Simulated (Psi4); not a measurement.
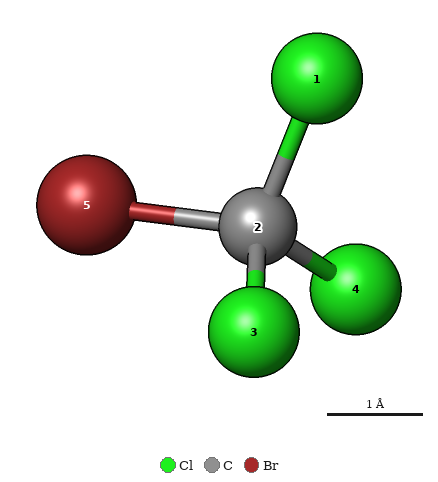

*The input geometry (ball-and-stick view, seen at a tilt; atoms are numbered from 1 in the order of the input).*

**Energy and gradient calculation of CBrCl3**

System: CBrCl3, multiplicity 3.
Method: BLYP/def2-SVP, UKS (Psi4 1.11).

The run did not end well. The geometry is that of the parent species in another charge or spin state. The geometry comes from this level: PBE0-D4/def2-TZVP.

What the program printed
```
Psi4 1.11 release

gradient() will perform analytic gradient computation.

   => Loading Basis Set <=

    Name: DEF2-SVP
    Role: ORBITAL
    Keyword: BASIS

         ---------------------------------------------------------
                                   SCF
                              UKS Reference
                        1 Threads,   2098 MiB Core
         ---------------------------------------------------------

  ==> Geometry <==

    Molecular point group: c1
    Full point group: C1

    Geometry (in Angstrom), charge = 0, multiplicity = 3:

       Center              X                  Y                   Z               Mass
    ------------   -----------------  -----------------  -----------------  -----------------
         CL          -0.072724962617    -0.828167750174     1.781974758563    34.968852682000
         C           -0.284314962617    -0.364927750174     0.098284758563    12.000000000000
         CL          -1.954984962617     0.109912249826    -0.180185241437    34.968852682000
         CL           0.128545037383    -1.719407750174    -0.945325241437    34.968852682000
         BR           0.884755037383     1.135622249826    -0.305825241437    78.918337600000

  Running in c1 symmetry.

  Rotational constants: A =      0.05827  B =      0.03879  C =      0.03879 [cm^-1]
  Rotational constants: A =   1746.92610  B =   1162.87353  C =   1162.87161 [MHz]
  Nuclear repulsion =  621.286900105819655

  Charge       = 0
  Multiplicity = 3
  Electrons    = 92
  Nalpha       = 47
  Nbeta        = 45

  ==> Algorithm <==

  SCF Algorithm Type is PK.
  DIIS enabled.
  MOM disabled.
  Fractional occupation disabled.
  Guess Type is SAD.
  Energy threshold   = 1.00e-09
  Density threshold  = 1.00e-08
  Integral threshold = 1.00e-12

  ==> Primary Basis <==

  Basis Set: DEF2-SVP
    Blend: DEF2-SVP
    Number of shells: 42
    Number of basis functions: 100
    Number of Cartesian functions: 107
    Spherical Harmonics?: true
    Max angular momentum: 2

  ==> DFT Potential <==

   => LibXC <=

    Version 7.1.2

   => Composite Functional: BLYP <=

    BLYP GGA Exchange-Correlation Functional

    Deriv               =              1
    GGA                 =           TRUE
    Meta                =          FALSE

    Exchange Hybrid     =          FALSE
    MP2 Hybrid          =          FALSE

   => Exchange Functionals <=

    1.0000     XC_GGA_X_B88

   => Correlation Functionals <=

    1.0000     XC_GGA_C_LYP

   => LibXC Density Thresholds  <==

    XC_GGA_C_LYP:  1.00E-14
    XC_GGA_X_B88:  1.00E-15

   => Molecular Quadrature <=

    Radial Scheme          =       TREUTLER
    Pruning Scheme         =           NONE
    Nuclear Scheme         =       TREUTLER

    Blocking Scheme        =         OCTREE
    BS radius alpha        =              1
    Pruning alpha          =              1
    Radial Points          =             99
    Spherical Points       =            590
    Total Points           =         261212
    Total Blocks           =           1999
    Max Points             =            256
    Max Functions          =             89
    Weights Tolerance      =       1.00E-15

  ==> Integral Setup <==

  Using in-core PK algorithm.
   Calculation information:
      Number of atoms:                   5
      Number of AO shells:              42
      Number of primitives:             96
      Number of atomic orbitals:       107
      Number of basis functions:       100

      Integral cutoff                 1.00e-12
      Number of threads:                 1

  Performing in-core PK
  Using 25507550 doubles for integral storage.
  We computed 312837 shell quartets total.
  Whereas there are 408156 unique shell quartets.

  ==> DiskJK: Disk-Based J/K Matrices <==

    J tasked:                  Yes
    K tasked:                   No
    wK tasked:                  No
    Memory [MiB]:             1047
    Schwarz Cutoff:          1E-12

  Cached 100.0% of DFT collocation blocks in 0.514 [GiB].

  Minimum eigenvalue in the overlap matrix is 4.7374821961E-03.
  Reciprocal condition number of the overlap matrix is 1.2183815972E-03.
    Using symmetric orthogonalization.

  ==> Pre-Iterations <==

  SCF Guess: Superposition of Atomic Densities via on-the-fly atomic UHF (no occupation information).

   -------------------------
    Irrep   Nso     Nmo
   -------------------------
     A        100     100
   -------------------------
    Total     100     100
   -------------------------

  ==> Iterations <==

                        Total Energy        Delta E     RMS |[F,P]|

   @UKS iter SAD: -3990.81893398339844   -3.99082e+03   0.00000e+00
   @UKS iter   1: -3991.34943797989854   -5.30504e-01   1.54021e-02 ADIIS/DIIS
   @UKS iter   2: -3989.24685109164875    2.10259e+00   2.34343e-02 ADIIS/DIIS
   @UKS iter   3: -3991.56251914695940   -2.31567e+00   6.34413e-03 ADIIS/DIIS
   @UKS iter   4: -3991.76353241912557   -2.01013e-01   3.76668e-03 ADIIS/DIIS
   @UKS iter   5: -3991.86687832870757   -1.03346e-01   1.22460e-03 ADIIS/DIIS
   @UKS iter   6: -3991.81707583458456    4.98025e-02   2.72628e-03 ADIIS/DIIS
   @UKS iter   7: -3991.87366819972294   -5.65924e-02   7.42499e-04 ADIIS/DIIS
   @UKS iter   8: -3991.86709216525423    6.57603e-03   1.16267e-03 ADIIS/DIIS
   @UKS iter   9: -3991.87487836566424   -7.78620e-03   6.17337e-04 ADIIS/DIIS
[... 81 lines of further cycles ...]
   @UKS iter  91: -3991.87359930056664    1.16715e-03   7.25587e-04 ADIIS/DIIS
   @UKS iter  92: -3991.87297491934032    6.24381e-04   7.78990e-04 ADIIS/DIIS
   @UKS iter  93: -3991.87467447959443   -1.69956e-03   6.39199e-04 ADIIS/DIIS
   @UKS iter  94: -3991.87389777473754    7.76705e-04   7.07884e-04 ADIIS/DIIS
   @UKS iter  95: -3991.87356411402152    3.33661e-04   7.36057e-04 ADIIS/DIIS
   @UKS iter  96: -3991.87333866095332    2.25453e-04   7.54230e-04 ADIIS/DIIS
   @UKS iter  97: -3991.87532432297121   -1.98566e-03   5.74600e-04 ADIIS/DIIS
   @UKS iter  98: -3991.87345669049182    1.86763e-03   7.43501e-04 ADIIS/DIIS
   @UKS iter  99: -3991.87348922852061   -3.25380e-05   7.41082e-04 ADIIS/DIIS
   @UKS iter 100: -3991.87367325756577   -1.84029e-04   7.26368e-04 ADIIS/DIIS

PsiException: Could not converge SCF iterations in 100 iterations.

  Failed to converge.

psi4.driver.p4util.exceptions.SCFConvergenceError: Could not converge SCF iterations in 100 iterations.

Printing out the relevant lines from the Psithon --> Python processed input file:
    core.set_global_option("D_CONVERGENCE", 1e-08)
    core.set_global_option("SCF_TYPE", "pk")
    core.set_global_option("DFT_RADIAL_POINTS", 99)
    core.set_global_option("DFT_SPHERICAL_POINTS", 590)
    core.set_global_option("MAXITER", 100)
--> energy_value, wavefunction = gradient('blyp', return_wfn=True)
    oeprop(wavefunction, 'MULLIKEN_CHARGES', 'DIPOLE', 'MAYER_INDICES')
    print_variables()

!-------------------------------------------------------!
!                                                       !
!  Could not converge SCF iterations in 100 iterations. !
!                                                       !
!-------------------------------------------------------!

    Psi4 run time: 0:01:40.95
```

This output came from the following input.

The input (job.dat)
```
memory 2200 mb

molecule {
  0 3
  Cl     0.187020    -0.494770     1.692190
  C     -0.024570    -0.031530     0.008500
  Cl    -1.695240     0.443310    -0.269970
  Cl     0.388290    -1.386010    -1.035110
  Br     1.144500     1.469020    -0.395610
  symmetry c1
}

set basis def2-SVP
set reference uks
set puream true
set e_convergence 1e-09
set d_convergence 1e-08
set scf_type pk
set dft_radial_points 99
set dft_spherical_points 590
set maxiter 100

energy_value, wavefunction = gradient('blyp', return_wfn=True)
oeprop(wavefunction, 'MULLIKEN_CHARGES', 'DIPOLE', 'MAYER_INDICES')
print_variables()
```

Command:
```bash
psi4 -n 1 job.dat job.out
```

Outcome

- outcome: not converged
- hardware: 1 thread of Intel Xeon @ 2.50GHz (Skylake/Cascade Lake), 32 GiB of memory available, shared host
- wall time: 1.7 min
- peak memory: 0.95 GiB

What went wrong

The run did not converge: “Could not converge SCF iterations in 100 iterations.” Its last values are not results.
